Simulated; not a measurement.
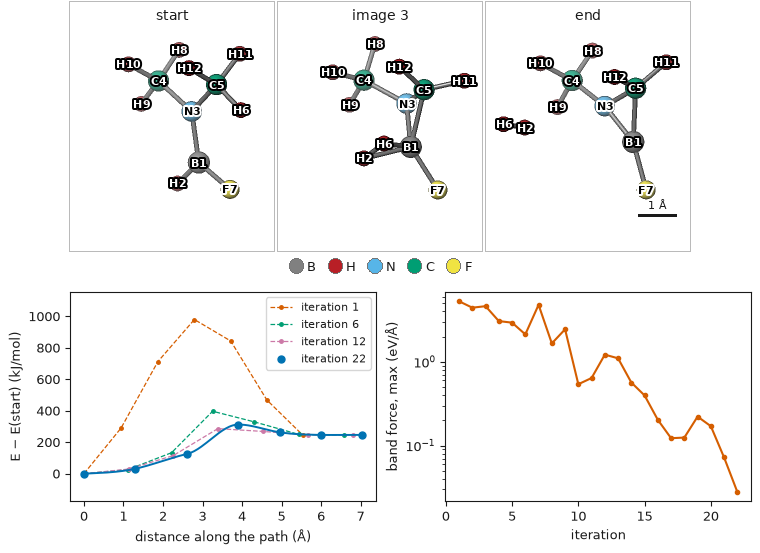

A search for the minimum-energy path of C2H7BFN by the nudged elastic band. Images are numbered from 0 (start) to 6 (end). The plot follows the band through its iterations. The picture is a ball-and-stick view, seen from a free direction.

These are results of an electronic-structure code, RKS PBE0-D4/def2-SVP, not measurements.

The input:
```yaml
crystal:
  periodic: [false, false, false]
  atoms:
    - {symbol: B, position_ang: [-1.175486, -0.633634, -0.807254]}
    - {symbol: H, position_ang: [-2.089229, -1.178311, -0.258407]}
    - {symbol: N, position_ang: [-0.130070, -0.070421, -0.083976]}
    - {symbol: C, position_ang: [-0.084963, -0.108574, 1.356323]}
    - {symbol: C, position_ang: [0.992425, 0.596262, -0.700499]}
    - {symbol: H, position_ang: [0.886236, 0.582234, -1.783827]}
    - {symbol: F, position_ang: [-1.172490, -0.572497, -2.146956]}
    - {symbol: H, position_ang: [-0.064157, 0.903878, 1.776302]}
    - {symbol: H, position_ang: [-0.963356, -0.625234, 1.742137]}
    - {symbol: H, position_ang: [0.810536, -0.634068, 1.708195]}
    - {symbol: H, position_ang: [1.057043, 1.638646, -0.368076]}
    - {symbol: H, position_ang: [1.933513, 0.101718, -0.434063]}
basis:
  gaussian: {orbitals: def2-SVP}
hamiltonian: {xc: pbe0, dispersion: d4}
neb:
  images: 5
  climbing: true
  max_iterations: 40
  initial_path: idpp
  final_atoms:
    - {symbol: B, position_ang: [-0.835189, 0.819448, -1.034312]}
    - {symbol: H, position_ang: [0.181804, -2.111339, -0.853376]}
    - {symbol: N, position_ang: [-0.326323, 0.419298, 0.142770]}
    - {symbol: C, position_ang: [-0.223543, -0.058520, 1.478615]}
    - {symbol: C, position_ang: [0.673851, 1.015845, -0.793624]}
    - {symbol: H, position_ang: [0.540686, -2.742546, -1.029646]}
    - {symbol: F, position_ang: [-1.935558, 0.913250, -1.751654]}
    - {symbol: H, position_ang: [0.134377, 0.729875, 2.149416]}
    - {symbol: H, position_ang: [-1.201867, -0.393569, 1.827093]}
    - {symbol: H, position_ang: [0.474964, -0.899559, 1.541169]}
    - {symbol: H, position_ang: [1.090339, 1.979273, -0.491301]}
    - {symbol: H, position_ang: [1.426460, 0.328545, -1.185250]}
```

Launched with:
```bash
dft run in.yaml --threads 4 --pin off --events-out ev --progress --plain --max-ram 9574MiB
```

### How did the profile develop, and is the result final?

The run is converged, with reservations. The band converged in 22 iterations. The largest component of the band force went from 5.3 to 0.028 eV/Å. The climbing image converged on the top of the path. The largest force component is 0.35 eV/Å at the start and 0.39 eV/Å at the end; unless such forces sit on atoms held in place, that end is no minimum, and the barrier measured from it can be far off. The first iteration put the highest image at 980.1 kJ/mol. The energy climbs by 312.5 kJ/mol to image 3 and then falls by 66.2 kJ/mol, so the end point sits at +246.3 kJ/mol.

Cost: 3.5 min on 4 threads of Arm Neoverse V1, on a shared host.
